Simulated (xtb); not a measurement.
GeH3Br: geometry relaxation (part 1 of 3)

- system: GeH3Br, SMILES [GeH3][Br]
- method: GFN2-xTB (xtb 6.7.1)

The geometry: force field.

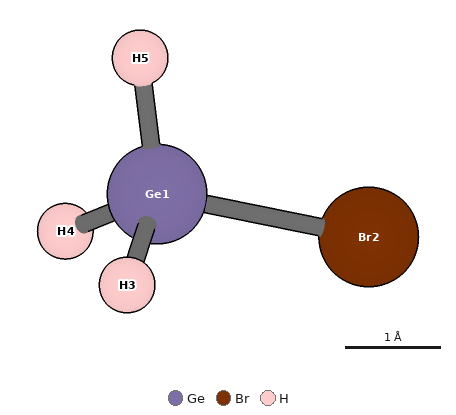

Figure 1. The structure as given in the input (ball-and-stick view, seen at a tilt; atoms are numbered from 1 in the order of the input). Sticks mark near contacts.

## Input (mol.coord)
```
$coord
      0.291017823192     -0.078234661560     -0.185004187601  ge
     -3.007310154729     -0.274766178521      2.797172609671  br
      0.237916519090      2.734055757109     -1.305422806891  h
     -0.199555078760     -1.858923588794     -2.389936629814  h
      2.772417197438     -0.661404143619      1.004767380464  h
$end
```

Run as:
```bash
xtb mol.coord -o --chrg 0 --json | tee out.txt
```

## Output
```
* xtb version 6.7.1
   ID    Z sym.   atoms
    1   32 ge     1
    2   35 br     2
    3    1 h      3-5

           -------------------------------------------------
          |                Calculation Setup                |
           -------------------------------------------------

          program call               : xtb mol.coord -o --chrg 0 --json
          coordinate file            : mol.coord
          omp threads                :                     1

           -------------------------------------------------
          |                 G F N 2 - x T B                 |
           -------------------------------------------------

      * Hamiltonian:
        H0-scaling (s, p, d)           1.850000    2.230000    2.230000
        zeta-weighting                 0.500000
      * Dispersion:
        s8                             2.700000
        a1                             0.520000
        a2                             5.000000
        s9                             5.000000
      * Repulsion:
        kExp                           1.500000    1.000000
        rExp                           1.000000
      * Coulomb:
        alpha                          2.000000
        third order                    shell-resolved
        anisotropic                    true
        a3                             3.000000
        a5                             4.000000
        cn-shift                       1.200000
        cn-exp                         4.000000
        max-rad                        5.000000

          ...................................................
          :                      SETUP                      :
          :.................................................:
          :  # basis functions                  23          :
          :  # atomic orbitals                  21          :
          :  # shells                            9          :
          :  # electrons                        14          :
          :  max. iterations                   250          :
          :  Hamiltonian                  GFN2-xTB          :
          :  restarted?                      false          :
          :  GBSA solvation                  false          :
          :  PC potential                    false          :
          :  electronic temp.          300.0000000     K    :
          :  accuracy                    1.0000000          :
          :  -> integral cutoff          0.2500000E+02      :
          :  -> integral neglect         0.1000000E-07      :
          :  -> SCF convergence          0.1000000E-05 Eh   :
          :  -> wf. convergence          0.1000000E-03 e    :
          :  Broyden damping             0.4000000          :
          :  net charge                          0          :
          :  unpaired electrons                  0          :
          ...................................................

 iter      E             dE          RMSdq      gap      omega  full diag
   1     -7.5391651 -0.753917E+01  0.711E+00    5.15       0.0  T
   2     -7.5310475  0.811756E-02  0.821E+00    6.46       1.0  T
   3     -7.5914066 -0.603591E-01  0.271E+00    5.86       1.0  T
   4     -7.5914760 -0.694199E-04  0.130E+00    5.89       1.0  T
   5     -7.5923195 -0.843446E-03  0.150E+00    5.71       1.0  T
   6     -7.5937236 -0.140414E-02  0.495E-01    5.78       1.0  T
   7     -7.5939087 -0.185036E-03  0.472E-01    5.76       1.0  T
   8     -7.5939684 -0.597628E-04  0.986E-02    5.76       1.0  T
   9     -7.5939755 -0.708373E-05  0.619E-02    5.78       1.0  T
  10     -7.5939768 -0.130479E-05  0.467E-03    5.77       9.6  T
  11     -7.5939768 -0.154332E-07  0.472E-03    5.77       9.5  T
  12     -7.5939768 -0.448526E-08  0.169E-03    5.77      26.5  T
  13     -7.5939768 -0.190315E-09  0.194E-03    5.77      23.1  T
  14     -7.5939768 -0.131230E-08  0.158E-04    5.77     283.6  T
  15     -7.5939768 -0.189022E-10  0.282E-05    5.77    1586.8  T

   *** convergence criteria satisfied after 15 iterations ***

         #    Occupation            Energy/Eh            Energy/eV
      -------------------------------------------------------------
         1        2.0000           -0.8396590             -22.8483
         2        2.0000           -0.6528761             -17.7657
         3        2.0000           -0.4759903             -12.9524
         4        2.0000           -0.4696498             -12.7798
         5        2.0000           -0.4638159             -12.6211
         6        2.0000           -0.4278856             -11.6434
         7        2.0000           -0.4271929             -11.6245 (HOMO)
         8                         -0.2149884              -5.8501 (LUMO)
         9                         -0.1645035              -4.4764
        10                         -0.1411080              -3.8397
        11                         -0.1002857              -2.7289
        12                         -0.0072820              -0.1982
       ...                                ...                  ...
        21                          1.2087133              32.8908
      -------------------------------------------------------------
                  HL-Gap            0.2122045 Eh            5.7744 eV
             Fermi-level           -0.3210906 Eh           -8.7373 eV

 SCC (total)                   0 d,  0 h,  0 min,  0.003 sec
 SCC setup                      ...        0 min,  0.000 sec (  2.255%)
 Dispersion                     ...        0 min,  0.000 sec (  1.020%)
 classical contributions        ...        0 min,  0.000 sec (  0.409%)
 integral evaluation            ...        0 min,  0.000 sec ( 14.762%)
 iterations                     ...        0 min,  0.002 sec ( 59.919%)
 molecular gradient             ...        0 min,  0.001 sec ( 19.563%)
 printout                       ...        0 min,  0.000 sec (  1.796%)

         :::::::::::::::::::::::::::::::::::::::::::::::::::::
         ::                     SUMMARY                     ::
         :::::::::::::::::::::::::::::::::::::::::::::::::::::
         :: total energy              -7.576676005394 Eh    ::
         :: gradient norm              0.039673149107 Eh/a0 ::
         :: HOMO-LUMO gap              5.774377077277 eV    ::
         ::.................................................::
         :: SCC energy                -7.593976516195 Eh    ::
         :: -> isotropic ES           -0.001650349368 Eh    ::
         :: -> anisotropic ES          0.000016003158 Eh    ::
         :: -> anisotropic XC         -0.006393898652 Eh    ::
         :: -> dispersion             -0.002223994156 Eh    ::
         :: repulsion energy           0.017300510801 Eh    ::
         :: add. restraining           0.000000000000 Eh    ::
         :: total charge               0.000000000000 e     ::
         :::::::::::::::::::::::::::::::::::::::::::::::::::::

      -----------------------------------------------------------
     |                   =====================                   |
     |                        A N C O P T                        |
     |                   =====================                   |
     |               Approximate Normal Coordinate               |
     |                Rational Function Optimizer                |
      -----------------------------------------------------------
      -----------------------------------------------------------
     |                   =====================                   |
     |                        A N C O P T                        |
     |                   =====================                   |
     |               Approximate Normal Coordinate               |
     |                Rational Function Optimizer                |
      -----------------------------------------------------------

          ...................................................
          :                      SETUP                      :
          :.................................................:
          :   optimization level            normal          :
          :   max. optcycles                   200          :
          :   ANC micro-cycles                  20          :
          :   degrees of freedom                 9          :
          :.................................................:
          :   RF solver                   davidson          :
          :   write xtbopt.log                true          :
          :   linear?                        false          :
          :   energy convergence         0.5000000E-05 Eh   :
          :   grad. convergence          0.1000000E-02 Eh/α :
          :   maxmium RF displ.          1.0000000          :
          :   Hlow (freq-cutoff)         0.1000000E-01      :
          :   Hmax (freq-cutoff)         5.0000000          :
          :   S6 in model hess.         20.0000000          :
          ...................................................

generating ANC from exact Hessian ...
Using Lindh-Hessian (1995)
 Shifting diagonal of input Hessian by    8.2377655887348918E-003
 Lowest  eigenvalues of input Hessian
    0.000000    0.000000    0.000000    0.000000    0.000000    0.000000
    0.010000    0.010543    0.016125    0.018189    0.022762    0.079601
    0.243514    0.397525    0.505361
 Highest eigenvalues
    0.018189    0.022762    0.079601    0.243514    0.397525    0.505361

........................................................................
.............................. CYCLE    1 ..............................
........................................................................

 iter      E             dE          RMSdq      gap      omega  full diag
   1     -7.5939768 -0.759398E+01  0.344E-06    5.77       0.0  T
   2     -7.5939768 -0.888178E-15  0.116E-06    5.77   38449.9  T
   3     -7.5939768 -0.888178E-15  0.445E-07    5.77  100000.0  T
     SCC iter.                  ...        0 min,  0.001 sec
     gradient                   ...        0 min,  0.001 sec
 * total energy  :    -7.5766760 Eh     change       -0.1953993E-12 Eh
   gradient norm :     0.0396732 Eh/α   predicted     0.0000000E+00 (-100.00%)
   displ. norm   :     0.4321814 α      lambda       -0.1202200E-01
   maximum displ.:     0.2886002 α      in ANC's #3, #6, #5, ...

........................................................................
.............................. CYCLE    2 ..............................
........................................................................

 iter      E             dE          RMSdq      gap      omega  full diag
   1     -7.6049794 -0.760498E+01  0.158E+00    7.30       0.0  T
   2     -7.6053928 -0.413354E-03  0.124E+00    7.37       1.0  T
   3     -7.6054564 -0.636398E-04  0.591E-01    7.33       1.0  T
   4     -7.6054769 -0.204884E-04  0.472E-01    7.39       1.0  T
   5     -7.6055774 -0.100475E-03  0.477E-01    7.32       1.0  T
   6     -7.6057365 -0.159121E-03  0.752E-02    7.36       1.0  T
   7     -7.6057395 -0.302130E-05  0.272E-02    7.36       1.6  T
   8     -7.6057396 -0.106010E-06  0.163E-02    7.36       2.7  T
   9     -7.6057397 -0.132678E-06  0.184E-03    7.36      24.4  T
  10     -7.6057397 -0.266516E-08  0.412E-04    7.36     108.4  T
  11     -7.6057397 -0.978231E-10  0.212E-04    7.36     210.9  T
     SCC iter.                  ...        0 min,  0.001 sec
     gradient                   ...        0 min,  0.001 sec
 * total energy  :    -7.5796403 Eh     change       -0.2964332E-02 Eh
   gradient norm :     0.0402992 Eh/α   predicted    -0.7133733E-02 ( 140.65%)
   displ. norm   :     0.1667991 α      lambda       -0.6193209E-02
   maximum displ.:     0.1379257 α      in ANC's #6, #7, #3, ...

........................................................................
.............................. CYCLE    3 ..............................
........................................................................

 iter      E             dE          RMSdq      gap      omega  full diag
   1     -7.6031736 -0.760317E+01  0.109E+00    6.63       0.0  T
   2     -7.6034780 -0.304407E-03  0.919E-01    6.46       1.0  T
   3     -7.6037745 -0.296540E-03  0.478E-01    6.51       1.0  T
   4     -7.6035425  0.232035E-03  0.637E-01    6.42       1.0  T
   5     -7.6038147 -0.272216E-03  0.224E-01    6.49       1.0  T
   6     -7.6038493 -0.345885E-04  0.621E-02    6.48       1.0  T
   7     -7.6038506 -0.129250E-05  0.430E-02    6.48       1.0  T
   8     -7.6038512 -0.657849E-06  0.374E-03    6.48      11.9  T
   9     -7.6038512 -0.323661E-08  0.450E-04    6.48      99.3  T
  10     -7.6038512 -0.662936E-11  0.364E-04    6.48     122.7  T
     SCC iter.                  ...        0 min,  0.001 sec
     gradient                   ...        0 min,  0.001 sec
 * total energy  :    -7.5814274 Eh     change       -0.1787074E-02 Eh
   gradient norm :     0.0139792 Eh/α   predicted    -0.3182760E-02 (  78.10%)
   displ. norm   :     0.2521823 α      lambda       -0.1626019E-02
   maximum displ.:     0.1990614 α      in ANC's #3, #1, #2, ...

........................................................................
.............................. CYCLE    4 ..............................
........................................................................

 iter      E             dE          RMSdq      gap      omega  full diag
   1     -7.6058704 -0.760587E+01  0.189E+00    6.48       0.0  T
   2     -7.6059444 -0.740182E-04  0.820E-01    6.56       1.0  T
   3     -7.6057223  0.222097E-03  0.737E-01    6.49       1.0  T
   4     -7.6059779 -0.255559E-03  0.328E-01    6.56       1.0  T
   5     -7.6060666 -0.887522E-04  0.206E-02    6.53       2.2  T
   6     -7.6060669 -0.232697E-06  0.154E-02    6.54       2.9  T
   7     -7.6060669 -0.118613E-08  0.169E-02    6.54       2.7  T
   8     -7.6060670 -0.170211E-06  0.442E-03    6.54      10.1  T
   9     -7.6060670 -0.965349E-08  0.157E-03    6.54      28.5  T
  10     -7.6060670 -0.165451E-08  0.426E-04    6.54     105.0  T
  11     -7.6060670 -0.872271E-10  0.207E-04    6.54     216.4  T
     SCC iter.                  ...        0 min,  0.001 sec
     gradient                   ...        0 min,  0.001 sec
 * total energy  :    -7.5815150 Eh     change       -0.8756518E-04 Eh
   gradient norm :     0.0065570 Eh/α   predicted    -0.8647140E-03 ( 887.51%)
   displ. norm   :     0.1424160 α      lambda       -0.8628875E-03
   maximum displ.:     0.1214226 α      in ANC's #3, #1, #5, ...

........................................................................
.............................. CYCLE    5 ..............................
........................................................................

 iter      E             dE          RMSdq      gap      omega  full diag
   1     -7.6061967 -0.760620E+01  0.936E-01    6.73       0.0  T
   2     -7.6062040 -0.736534E-05  0.463E-01    6.71       1.0  T
   3     -7.6061465  0.575423E-04  0.322E-01    6.74       1.0  T
   4     -7.6062144 -0.679174E-04  0.893E-02    6.71       1.0  T
   5     -7.6062196 -0.514619E-05  0.331E-02    6.71       1.4  T
   6     -7.6062199 -0.315199E-06  0.337E-02    6.71       1.3  T
   7     -7.6062205 -0.624881E-06  0.136E-02    6.71       3.3  T
   8     -7.6062206 -0.116450E-06  0.144E-03    6.72      31.0  T
   9     -7.6062206 -0.305221E-09  0.103E-03    6.72      43.6  T
  10     -7.6062206 -0.600020E-09  0.336E-04    6.72     133.0  T
  11     -7.6062206 -0.447438E-10  0.167E-04    6.72     267.6  T
     SCC iter.                  ...        0 min,  0.001 sec
     gradient                   ...        0 min,  0.001 sec
 * total energy  :    -7.5819614 Eh     change       -0.4463785E-03 Eh
   gradient norm :     0.0009565 Eh/α   predicted    -0.4401958E-03 (  -1.39%)
   displ. norm   :     0.0388870 α      lambda       -0.1348993E-04
   maximum displ.:     0.0275180 α      in ANC's #1, #5, #2, ...

........................................................................
.............................. CYCLE    6 ..............................
........................................................................

 iter      E             dE          RMSdq      gap      omega  full diag
   1     -7.6064115 -0.760641E+01  0.243E-01    6.72       0.0  T
   2     -7.6064118 -0.341374E-06  0.149E-01    6.72       1.0  T
   3     -7.6064095  0.233103E-05  0.421E-02    6.72       1.1  T
   4     -7.6064119 -0.235173E-05  0.186E-02    6.71       2.4  T
   5     -7.6064121 -0.249695E-06  0.255E-03    6.72      17.5  T
   6     -7.6064121 -0.233614E-08  0.200E-03    6.72      22.3  T
   7     -7.6064121 -0.173170E-08  0.126E-03    6.72      35.6  T
   8     -7.6064121 -0.943862E-09  0.287E-04    6.72     156.0  T
   9     -7.6064121 -0.575238E-10  0.239E-04    6.72     187.0  T
     SCC iter.                  ...        0 min,  0.001 sec
     gradient                   ...        0 min,  0.001 sec
 * total energy  :    -7.5819567 Eh     change        0.4689532E-05 Eh
   gradient norm :     0.0013588 Eh/α   predicted    -0.6750112E-05 (-243.94%)
   displ. norm   :     0.0267908 α      lambda       -0.1255221E-04
   maximum displ.:     0.0191639 α      in ANC's #1, #2, #5, ...
```

The xtb run behind this (5 atoms in its input) took 0.06 s of wall time on one thread of Intel Xeon Platinum 8488C (Sapphire Rapids). The host was shared with other jobs, which can slow a run.
